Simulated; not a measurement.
## Run report: C₂H₈N₂Si, nudged elastic band

- system: C₂H₈N₂Si
- method: RKS CAM-B3LYP/def2-SVP

It belongs to a series of runs on one base structure; here: band between the two ends.

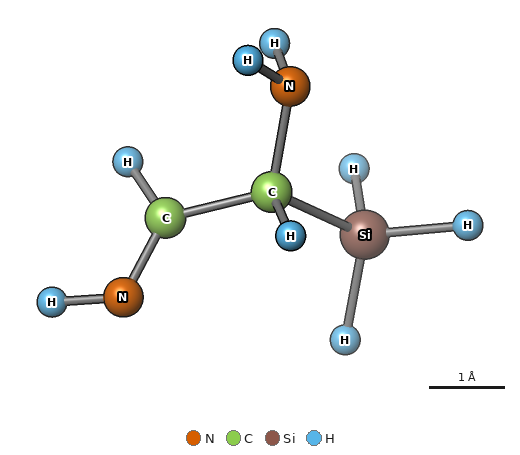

The starting structure (ball-and-stick view, seen at a tilt).

### The input
```yaml
crystal:
  periodic: [false, false, false]
  atoms:
    - { symbol: "N", position_ang: [-2.166113, 0.769101, 0.315126] }
    - { symbol: C, position_ang: [-1.015397, 0.773369, -0.211921] }
    - { symbol: C, position_ang: [0.185684, 0.165967, 0.458049] }
    - { symbol: "N", position_ang: [1.434997, 0.892931, 0.270738] }
    - { symbol: Si, position_ang: [0.486478, -1.639623, -0.073856] }
    - { symbol: H, position_ang: [-2.853388, 1.20807, -0.304091] }
    - { symbol: H, position_ang: [-0.805904, 1.21308, -1.210476] }
    - { symbol: H, position_ang: [-0.046408, 0.107821, 1.534862] }
    - { symbol: H, position_ang: [1.375645, 1.844185, 0.629904] }
    - { symbol: H, position_ang: [1.692597, 0.954094, -0.71296] }
    - { symbol: H, position_ang: [1.002321, -1.64076, -1.47484] }
    - { symbol: H, position_ang: [-0.7738, -2.428455, -0.023339] }
    - { symbol: H, position_ang: [1.503789, -2.254581, 0.817504] }
basis:
  gaussian: { orbitals: def2-SVP }
hamiltonian:
  xc: cam_b3lyp
neb:
  order_check: false
  images: 4
  f_tol: 0.05
  max_iterations: 60
  climbing: false
  final_atoms:
    - { symbol: "N", position_ang: [-1.9595571, 0.17539867, -0.65180392] }
    - { symbol: C, position_ang: [-1.08483691, 0.90240381, -0.0977349] }
    - { symbol: C, position_ang: [0.16394277, 0.30435893, 0.48553397] }
    - { symbol: "N", position_ang: [1.31124902, 1.15282787, 0.15679017] }
    - { symbol: Si, position_ang: [0.35190372, -1.53554671, -0.00182319] }
    - { symbol: H, position_ang: [-2.75742463, 0.7261813, -0.97976317] }
    - { symbol: H, position_ang: [-1.15478678, 2.00366373, -0.00961543] }
    - { symbol: H, position_ang: [0.03567433, 0.3477249, 1.58357713] }
    - { symbol: H, position_ang: [2.12239222, 0.91345226, 0.72202796] }
    - { symbol: H, position_ang: [1.5850818, 1.03807093, -0.81823465] }
    - { symbol: H, position_ang: [0.47662688, -1.64994284, -1.48010787] }
    - { symbol: H, position_ang: [-0.71836282, -2.42852326, 0.51241195] }
    - { symbol: H, position_ang: [1.6485985, -1.98487061, 0.59344195] }
  initial_path:
    images:
      - { positions_ang: [[-2.166113, 0.769101, 0.315126], [-1.015397, 0.773369, -0.211921], [0.185684, 0.165967, 0.458049], [1.434997, 0.892931, 0.270738], [0.486478, -1.639623, -0.073856], [-2.853388, 1.20807, -0.304091], [-0.805904, 1.21308, -1.210476], [-0.046408, 0.107821, 1.534862], [1.375645, 1.844185, 0.629904], [1.692597, 0.954094, -0.71296], [1.002321, -1.64076, -1.47484], [-0.7738, -2.428455, -0.023339], [1.503789, -2.254581, 0.817504]] }
      - { positions_ang: [[-2.04609042, 1.0306096, 0.30918789], [-1.06171262, 0.7086842, -0.24047425], [0.13831451, 0.13218314, 0.44311603], [1.36565756, 0.96897046, 0.25663511], [0.53482727, -1.64088748, -0.09646478], [-2.77983997, 1.42582274, -0.32574392], [-0.99243256, 0.85625513, -1.25820442], [-0.06289509, 0.09187713, 1.51954861], [1.33975828, 1.76919521, 0.83426527], [1.68416339, 0.94485553, -0.68479136], [0.97660721, -1.63094399, -1.50128805], [-0.66699657, -2.48686634, 0.0144775], [1.59114001, -2.20455632, 0.74443638]] }
      - { positions_ang: [[-1.92606785, 1.2921182, 0.30324979], [-1.10802824, 0.64399941, -0.26902751], [0.09094502, 0.09839927, 0.42818305], [1.29631813, 1.04500991, 0.24253222], [0.58317654, -1.64215195, -0.11907357], [-2.70629193, 1.64357548, -0.34739683], [-1.17896112, 0.49943025, -1.30593283], [-0.07938219, 0.07593327, 1.50423521], [1.30387155, 1.69420542, 1.03862654], [1.67572978, 0.93561705, -0.65662272], [0.95089342, -1.62112799, -1.5277361], [-0.56019313, -2.54527768, 0.052294], [1.67849103, -2.15453163, 0.67136876]] }
      - { positions_ang: [[-1.88475667, 1.17337773, 0.1098638], [-1.12191622, 0.66980637, -0.24619029], [0.08659677, 0.12607766, 0.43368004], [1.27156853, 1.09698929, 0.21974266], [0.55626168, -1.6213367, -0.10466701], [-2.68709926, 1.54719774, -0.48253127], [-1.24873767, 0.657547, -1.06576072], [-0.06296572, 0.12391405, 1.51397824], [1.453221, 1.50805887, 1.05705133], [1.65422674, 0.95241244, -0.67767765], [0.84575459, -1.62296455, -1.52878967], [-0.54910569, -2.54529133, 0.15944419], [1.70745293, -2.10058956, 0.62655635]] }
      - { positions_ang: [[-1.92215689, 0.6743882, -0.27097006], [-1.10337657, 0.78610509, -0.17196259], [0.12526977, 0.2152183, 0.45960701], [1.29140878, 1.12490858, 0.18826641], [0.4540827, -1.5784417, -0.0532451], [-2.72226195, 1.13668952, -0.73114722], [-1.20176222, 1.33060537, -0.53768808], [-0.01364569, 0.23581948, 1.54877768], [1.78780661, 1.21075557, 0.88953964], [1.61965427, 0.99524169, -0.74795615], [0.66119074, -1.6364537, -1.50444877], [-0.63373426, -2.4869073, 0.33592807], [1.67802571, -2.04273008, 0.60999915]] }
      - { positions_ang: [[-1.9595571, 0.17539867, -0.65180392], [-1.08483691, 0.90240381, -0.0977349], [0.16394277, 0.30435893, 0.48553397], [1.31124902, 1.15282787, 0.15679017], [0.35190372, -1.53554671, -0.00182319], [-2.75742463, 0.7261813, -0.97976317], [-1.15478678, 2.00366373, -0.00961543], [0.03567433, 0.3477249, 1.58357713], [2.12239222, 0.91345226, 0.72202796], [1.5850818, 1.03807093, -0.81823465], [0.47662688, -1.64994284, -1.48010787], [-0.71836282, -2.42852326, 0.51241195], [1.6485985, -1.98487061, 0.59344195]] }
```

Run on 2 threads of Arm Neoverse V2, 24 GiB of memory available, shared host.

Command:
```bash
dft run input.yaml --threads 2 --pin off --max-ram 3072MiB --backend cpu --events-out ev --progress --plain --runs-dir out
```

### Output
```
Engine: dft, aarch64-unknown-linux-gnu
Functional definition: CAM-B3LYP
  parameter alpha = 0.19
  parameter beta = 0.46
  parameter omega = 0.33/bohr
  parameter ac = 0.81
  exchange = (1 - alpha - beta)*b88_x + beta*b88_x_sr(omega) + alpha*exact_x + beta*exact_x_lr(omega)
  correlation = (1 - ac)*vwn5_c + ac*lyp_c
1269 factors; integrals over basis functions are off by at most 4.1e-4 eV
425 factors; integrals over basis functions are off by at most 5.5e-7 eV
mean field evaluation 1: about -13046.0869 eV, gradient 5.2e1 eV
mean field evaluation 2: about -13045.3312 eV, gradient 5.7e1 eV
mean field evaluation 4: about -13052.0195 eV, gradient 3.1e0 eV
mean field evaluation 8: about -13052.0671 eV, gradient 2.2e-1 eV
mean field evaluation 16: about -13052.0672 eV, gradient 2.3e-5 eV
mean field -13052.06723421 eV, -479.6546238482 hartree, gradient 2.3e-5 eV, S^2 0.000000; 0 other end points of the search recorded, 0 dependent functions left out
the calculation of the forces begins
reference -13052.06736992 eV, -479.6546288357 hartree; 24, 24 occupied and 90, 90 virtual orbitals, 1269 factors
1269 factors; integrals over basis functions are off by at most 6.8e-4 eV
425 factors; integrals over basis functions are off by at most 5.4e-7 eV
mean field evaluation 32: about -13052.1301 eV, gradient 6.2e-5 eV
mean field -13052.13014949 eV, -479.6569359424 hartree, gradient 6.2e-5 eV, S^2 0.000000; 0 other end points of the search recorded, 0 dependent functions left out
[... from here on the field's lines of each further geometry are left out, up to the last ...]
NEB iter   1: max|band force component| = 1.429e2 eV/Å  barrier→ = 33.0351 eV  barrier← = 33.0980 eV  Δτ_max = 0.1954 Å  (164 SCF iters)
NEB iter   2: max|band force component| = 3.714e1 eV/Å  barrier→ = 8.6152 eV  barrier← = 8.6781 eV  Δτ_max = 0.1988 Å  (137 SCF iters)
NEB iter   3: max|band force component| = 2.060e1 eV/Å  barrier→ = 4.2233 eV  barrier← = 4.2862 eV  Δτ_max = 0.1916 Å  (132 SCF iters)
NEB iter   4: max|band force component| = 5.558e0 eV/Å  barrier→ = 1.0938 eV  barrier← = 1.1567 eV  Δτ_max = 0.1976 Å  (135 SCF iters)
NEB iter   5: max|band force component| = 1.932e0 eV/Å  barrier→ = 0.3471 eV  barrier← = 0.4100 eV  Δτ_max = 0.1996 Å  (124 SCF iters)
NEB iter   6: max|band force component| = 1.545e0 eV/Å  barrier→ = 0.3105 eV  barrier← = 0.3734 eV  Δτ_max = 0.1987 Å  (125 SCF iters)
NEB iter   7: max|band force component| = 1.474e0 eV/Å  barrier→ = 0.2834 eV  barrier← = 0.3463 eV  Δτ_max = 0.1015 Å  (130 SCF iters)
NEB iter   8: max|band force component| = 1.385e0 eV/Å  barrier→ = 0.1558 eV  barrier← = 0.2187 eV  Δτ_max = 0.1006 Å  (126 SCF iters)
NEB iter   9: max|band force component| = 8.608e-1 eV/Å  barrier→ = 0.0900 eV  barrier← = 0.1530 eV  Δτ_max = 0.0837 Å  (126 SCF iters)
NEB iter  10: max|band force component| = 3.697e-1 eV/Å  barrier→ = 0.0752 eV  barrier← = 0.1381 eV  Δτ_max = 0.1000 Å  (126 SCF iters)
NEB iter  11: max|band force component| = 3.033e-1 eV/Å  barrier→ = 0.0744 eV  barrier← = 0.1373 eV  Δτ_max = 0.0832 Å  (125 SCF iters)
NEB iter  12: max|band force component| = 1.896e-1 eV/Å  barrier→ = 0.0723 eV  barrier← = 0.1352 eV  Δτ_max = 0.0591 Å  (123 SCF iters)
NEB iter  13: max|band force component| = 1.091e-1 eV/Å  barrier→ = 0.0700 eV  barrier← = 0.1330 eV  Δτ_max = 0.0658 Å  (126 SCF iters)
NEB iter  14: max|band force component| = 7.760e-2 eV/Å  barrier→ = 0.0678 eV  barrier← = 0.1307 eV  Δτ_max = 0.0213 Å  (125 SCF iters)
the calculation of the forces begins
reference -13052.09344307 eV, -479.6555870060 hartree; 24, 24 occupied and 90, 90 virtual orbitals, 1269 factors
1269 factors; integrals over basis functions are off by at most 5.1e-4 eV
425 factors; integrals over basis functions are off by at most 5.3e-7 eV
mean field -13051.99978405 eV, -479.6521451006 hartree, gradient 1.7e-5 eV, S^2 0.000000; 1 other end points of the search recorded, 0 dependent functions left out
the calculation of the forces begins
reference -13051.99991919 eV, -479.6521500669 hartree; 24, 24 occupied and 90, 90 virtual orbitals, 1269 factors
NEB iter  15: max|band force component| = 3.741e-2 eV/Å  barrier→ = 0.0675 eV  barrier← = 0.1304 eV  Δτ_max = 0.0000 Å  (241 SCF iters)
```

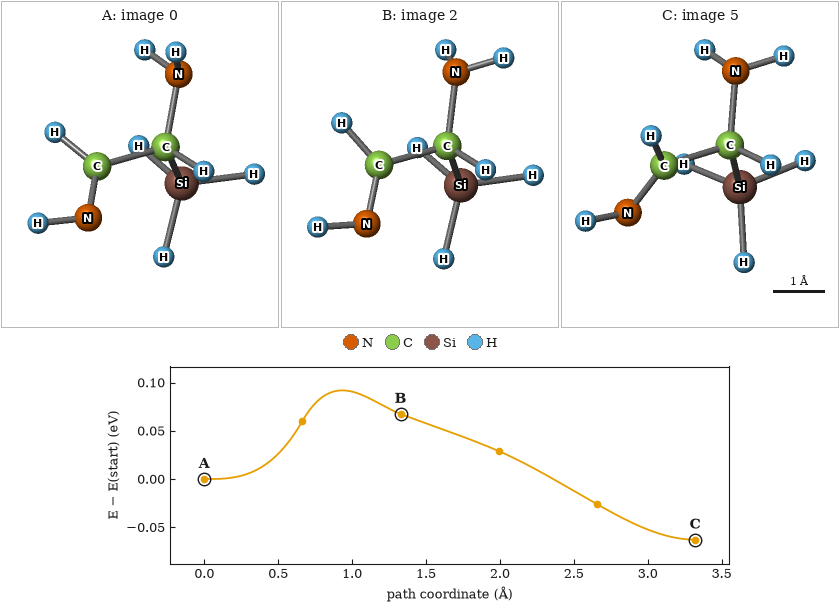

Images of the last band (counted from 0; ball-and-stick, seen at a tilt) above the energy along the path; the line is a cubic interpolation that uses the forces. The highest image is number 2, 0.067 eV above the start and 0.130 eV above the end; the end lies 0.063 eV below the start. The path is 3.32 Å long. The band converged in 15 iterations.

```
Total energy: -13051.99991919 eV, -479.6521500669 hartree
Atom 0 at    -2.260745     0.512034     0.147877 Å, force    -0.027251    -0.024360    -0.037201 eV/Å
Atom 1 at    -1.102658     0.821899    -0.254673 Å, force     0.030746    -0.018699     0.006593 eV/Å
Atom 2 at     0.146074     0.289041     0.400197 Å, force    -0.030699     0.007685     0.000936 eV/Å
Atom 3 at     1.296206     1.137842     0.091445 Å, force     0.009365     0.015213    -0.016435 eV/Å
Atom 4 at     0.439002    -1.549146    -0.034979 Å, force    -0.007412     0.029895    -0.006774 eV/Å
Atom 5 at    -2.976463     0.960625    -0.429993 Å, force    -0.010982    -0.000861     0.009374 eV/Å
Atom 6 at    -0.894859     1.493302    -1.110774 Å, force    -0.027915     0.014216     0.004597 eV/Å
Atom 7 at    -0.047464     0.303128     1.485236 Å, force     0.012119     0.018854    -0.000755 eV/Å
Atom 8 at     1.898905     1.289864     0.892946 Å, force     0.029611    -0.046924     0.019242 eV/Å
Atom 9 at     1.866628     0.785931    -0.673627 Å, force     0.012372    -0.016765     0.010036 eV/Å
Atom 10 at     0.904275    -1.613512    -1.452706 Å, force    -0.002512    -0.000427     0.002168 eV/Å
Atom 11 at    -0.779434    -2.384807     0.123968 Å, force     0.007299     0.005248     0.014199 eV/Å
Atom 12 at     1.531034    -2.081004     0.829783 Å, force     0.005258     0.016926    -0.005981 eV/Å
Dipole moment:     0.306309     0.105448    -0.124343 e Å
this run last wrote the band of iteration 15 to [file]
```

### The last band as extended XYZ (Å, eV, eV/Å)
```
13
Properties=species:S:1:pos:R:3:forces:R:3 image=0 energy=-13052.06723
N    -2.1661    0.7691    0.3151    0.0091  -0.0078  -0.0059
C    -1.0154    0.7734   -0.2119   -0.0108   0.0091  -0.0016
C     0.1857    0.1660    0.4580   -0.0020  -0.0022   0.0124
N     1.4350    0.8929    0.2707    0.0041   0.0073  -0.0073
Si    0.4865   -1.6396   -0.0739    0.0018  -0.0059   0.0033
H    -2.8534    1.2081   -0.3041   -0.0008   0.0045   0.0003
H    -0.8059    1.2131   -1.2105   -0.0007  -0.0032   0.0001
H    -0.0464    0.1078    1.5349   -0.0014  -0.0061  -0.0015
H     1.3756    1.8442    0.6299    0.0029   0.0007   0.0006
H     1.6926    0.9541   -0.7130   -0.0007   0.0001   0.0001
H     1.0023   -1.6408   -1.4748   -0.0014   0.0016   0.0009
H    -0.7738   -2.4285   -0.0233   -0.0013   0.0026  -0.0012
H     1.5038   -2.2546    0.8175    0.0012  -0.0005  -0.0002
13
Properties=species:S:1:pos:R:3:forces:R:3 image=1 energy=-13052.00709
N    -2.2142    0.5432    0.1640    0.0199   0.0270   0.0141
C    -1.0429    0.8322   -0.2201    0.0393  -0.0024   0.0006
C     0.1711    0.2243    0.4367    0.0290  -0.0456   0.0258
N     1.4630    0.8412    0.2087    0.0846  -0.1697   0.0702
Si    0.4325   -1.6005   -0.0430   -0.0079  -0.0413   0.0030
H    -2.9234    1.0046   -0.4116    0.0368   0.0249  -0.0170
H    -0.8288    1.5004   -1.0806    0.0388   0.0115   0.0166
H    -0.0294    0.2054    1.5200    0.0043  -0.0490   0.0150
H     1.6725    1.6635    0.7597   -0.1254   0.2138  -0.0765
H     1.7261    0.9573   -0.7633   -0.0739   0.0932  -0.0447
H     0.8909   -1.6320   -1.4637   -0.0058  -0.0104   0.0011
H    -0.8023   -2.4180    0.0863   -0.0237  -0.0141  -0.0144
H     1.5053   -2.1564    0.8215   -0.0160  -0.0377   0.0063
13
Properties=species:S:1:pos:R:3:forces:R:3 image=2 energy=-13051.99978
N    -2.2607    0.5120    0.1479   -0.0273  -0.0244  -0.0372
C    -1.1027    0.8219   -0.2547    0.0307  -0.0187   0.0066
C     0.1461    0.2890    0.4002   -0.0307   0.0077   0.0009
N     1.2962    1.1378    0.0914    0.0094   0.0152  -0.0164
Si    0.4390   -1.5491   -0.0350   -0.0074   0.0299  -0.0068
H    -2.9765    0.9606   -0.4300   -0.0110  -0.0009   0.0094
H    -0.8949    1.4933   -1.1108   -0.0279   0.0142   0.0046
H    -0.0475    0.3031    1.4852    0.0121   0.0189  -0.0008
H     1.8989    1.2899    0.8929    0.0296  -0.0469   0.0192
H     1.8666    0.7859   -0.6736    0.0124  -0.0168   0.0100
H     0.9043   -1.6135   -1.4527   -0.0025  -0.0004   0.0022
H    -0.7794   -2.3848    0.1240    0.0073   0.0052   0.0142
H     1.5310   -2.0810    0.8298    0.0053   0.0169  -0.0060
13
Properties=species:S:1:pos:R:3:forces:R:3 image=3 energy=-13052.03828
N    -2.2281    0.3213   -0.0901    0.0121  -0.0371  -0.0162
C    -1.0957    0.8691   -0.2230    0.0001   0.0033  -0.0020
C     0.1451    0.3071    0.4256   -0.0257   0.0043  -0.0118
N     1.3136    1.1323    0.1173    0.0264   0.0078   0.0107
Si    0.4098   -1.5347   -0.0053    0.0056  -0.0351   0.0138
H    -2.9521    0.8498   -0.5823   -0.0011   0.0067  -0.0257
H    -0.9124    1.7904   -0.8102    0.0047   0.0196   0.0408
H    -0.0325    0.3551    1.5133   -0.0008   0.0016  -0.0020
H     2.0245    1.0582    0.8398    0.0089  -0.0101  -0.0129
H     1.7523    0.8621   -0.7617   -0.0086   0.0075  -0.0135
H     0.8055   -1.6064   -1.4438   -0.0209   0.0146   0.0074
H    -0.7694   -2.4036    0.2323   -0.0109   0.0013   0.0138
H     1.5599   -2.0355    0.8029    0.0102   0.0156  -0.0025
13
Properties=species:S:1:pos:R:3:forces:R:3 image=4 energy=-13052.09331
N    -2.1203    0.1914   -0.3932    0.0184   0.0061  -0.0361
C    -1.0919    0.8927   -0.1662   -0.0246  -0.0287   0.0133
C     0.1467    0.3039    0.4532    0.0073  -0.0359   0.0113
N     1.3103    1.1402    0.1593    0.0307   0.0042  -0.0141
Si    0.3879   -1.5350   -0.0144   -0.0005   0.0255   0.0011
H    -2.8801    0.7611   -0.7742    0.0119  -0.0107  -0.0342
H    -1.0103    1.9737   -0.3889   -0.0083   0.0354   0.0492
H    -0.0206    0.3442    1.5450    0.0016   0.0162  -0.0017
H     2.0660    0.9732    0.8185    0.0026  -0.0100  -0.0042
H     1.6827    0.9536   -0.7711   -0.0199   0.0102  -0.0030
H     0.6602   -1.5897   -1.4794   -0.0208  -0.0095  -0.0020
H    -0.7302   -2.4450    0.3342    0.0004  -0.0073   0.0263
H     1.6201   -1.9990    0.6919    0.0011   0.0045  -0.0059
13
Properties=species:S:1:pos:R:3:forces:R:3 image=5 energy=-13052.13015
N    -1.9596    0.1754   -0.6518    0.0006  -0.0003   0.0000
C    -1.0848    0.9024   -0.0977   -0.0051   0.0017  -0.0032
C     0.1639    0.3044    0.4855    0.0035   0.0006   0.0042
N     1.3112    1.1528    0.1568   -0.0012  -0.0024  -0.0006
Si    0.3519   -1.5355   -0.0018    0.0002   0.0013   0.0017
H    -2.7574    0.7262   -0.9798   -0.0010   0.0003  -0.0005
H    -1.1548    2.0037   -0.0096    0.0025  -0.0017   0.0014
H     0.0357    0.3477    1.5836    0.0008  -0.0013  -0.0012
H     2.1224    0.9135    0.7220   -0.0003   0.0006   0.0007
H     1.5851    1.0381   -0.8182    0.0005   0.0011  -0.0014
H     0.4766   -1.6499   -1.4801    0.0001  -0.0006  -0.0005
H    -0.7184   -2.4285    0.5124    0.0002   0.0003  -0.0004
H     1.6486   -1.9849    0.5934   -0.0009   0.0004  -0.0002
```

### Summary

```csv
quantity,value
outcome,converged
"highest image above the start",0.068 eV
"highest image above the end",0.130 eV
wall time,3.2 min (CPU time 6.3 min)
peak memory,0.32 GiB
```

### Remarks

Whether the highest image is a saddle point, and of what order, was not checked.
